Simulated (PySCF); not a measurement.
**C₆H₆FN (charge +1, doublet): density, localisation and related maps**

```yaml
atoms:
  - { symbol: N, position_ang: [2.2567, -0.0788, -0.1672] }
  - { symbol: C, position_ang: [0.9352, -0.0332, -0.0705] }
  - { symbol: C, position_ang: [0.2518, 1.2214, -0.0822] }
  - { symbol: C, position_ang: [-1.1098, 1.2678, 0.0189] }
  - { symbol: C, position_ang: [-1.8289, 0.0642, 0.1356] }
  - { symbol: F, position_ang: [-3.1353, 0.1100, 0.2344] }
  - { symbol: C, position_ang: [-1.1864, -1.1874, 0.1478] }
  - { symbol: C, position_ang: [0.1751, -1.2371, 0.0464] }
  - { symbol: H, position_ang: [2.8045, 0.7680, -0.2506] }
  - { symbol: H, position_ang: [2.7521, -0.9611, -0.1631] }
  - { symbol: H, position_ang: [0.8245, 2.1323, -0.1723] }
  - { symbol: H, position_ang: [-1.6485, 2.2033, 0.0113] }
  - { symbol: H, position_ang: [-1.7816, -2.0835, 0.2371] }
  - { symbol: H, position_ang: [0.6898, -2.1864, 0.0522] }
```

Geometry: GFN2-xTB.

Theory: UKS B3LYP, pcH-1 on C F H N, non-relativistic, mean-field spin-orbit, GIAO (PySCF 2.14.0, density-fitted response routines).

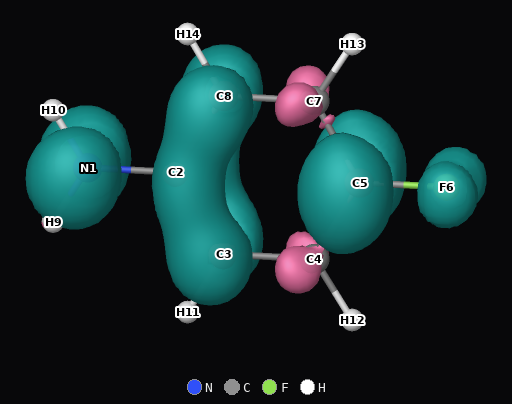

Figure 1. Isosurfaces of the spin density (α minus β) at +0.02 (teal) and −0.02 e/Å³ (pink), seen at a tilt.

Q: Describe the spin distribution.

A: The unpaired spin (1 electron) lies mostly on N1 (about 0.3), C5 (about 0.2), C2 (about 0.1), C3 (about 0.1), C8 (about 0.1) and F6 (about 0.1), in electrons by Hirshfeld's partition.

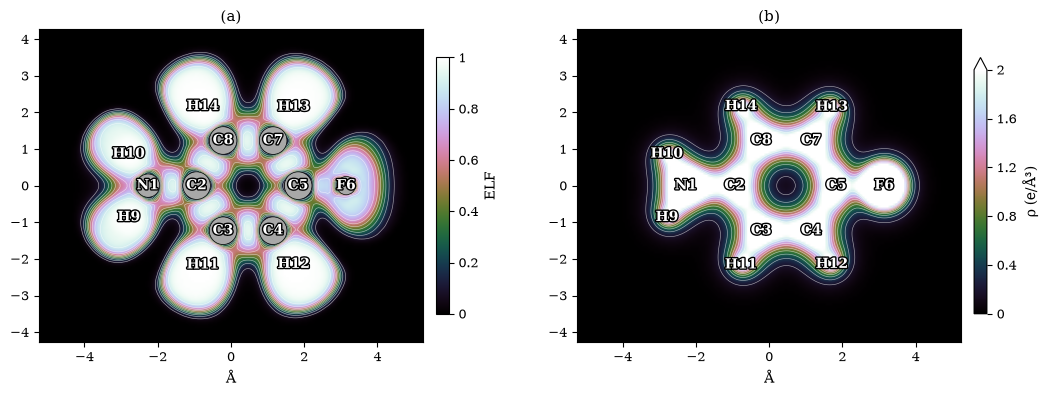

Figure 2. (a) electron localisation function; (b) total electron density on the molecular plane. Grey discs cover the atomic cores in the ELF map.

Q: What does the map show?

A: The section cuts through N, C, F and H sites.
C–F (1.31 Å): the density is about 2.5 e/Å³ at the midpoint; the ELF peaks at about 0.85 between the atoms; a shared but strongly polarised pair.
C–N (1.33 Å): ρ at the midpoint is about 2.5 e/Å³; the ELF peaks at about 0.95 between the atoms, as expected for a covalent bond.
C–C (1.37 Å): the density is about 2.2 e/Å³ at the midpoint; the ELF peaks at about 0.95 between the atoms: a covalent bond.
N–H (1.01 Å): ρ at the midpoint is about 3 e/Å³; the ELF climbs to about 1 towards the hydrogen, as it does in any bond to H: a covalent bond by its length.
C–C (1.41 Å): ρ at the midpoint is about 2.1 e/Å³; the ELF peaks at about 0.95 between the atoms: localised, covalent bonding.
The ELF also peaks beside F6, away from the bonds: non-bonding electrons, paired or unpaired.

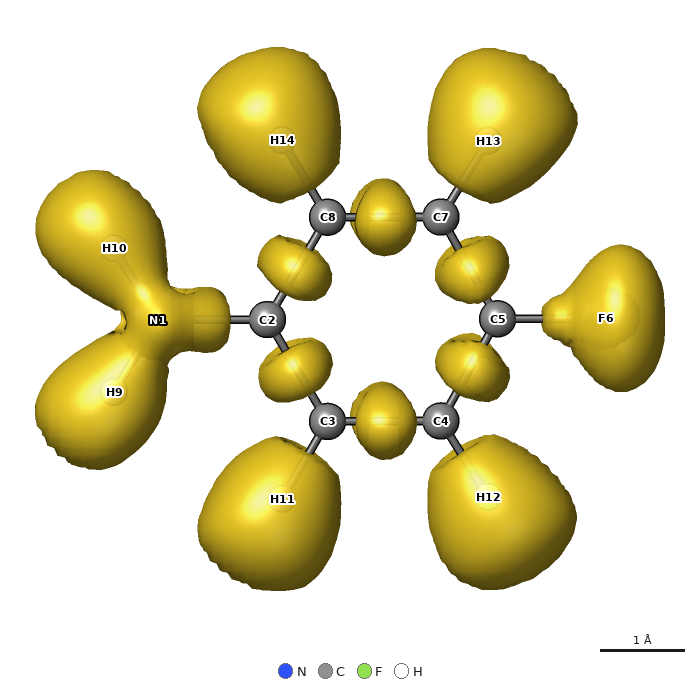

Figure 3. Isosurface of the electron localisation function at 0.75 (yellow), seen across its widest extent. Core shells and regions of very low density are left out.

Q: What do the ELF domains correspond to?

A: At this value the surface marks out six regions between bonded C–C atoms (shared pairs), four regions around hydrogen nuclei, one region on F in which the atom's valence shell and bonds are merged and one joined region spread over several atoms (H, N), in which their bonds and any lone pairs are merged.

Cost: the PySCF run behind this (14 atoms in its input) took 55 s of wall time on one thread of Arm Neoverse V1, with a peak memory of 0.96 GiB. The host was shared, so the time is rough.
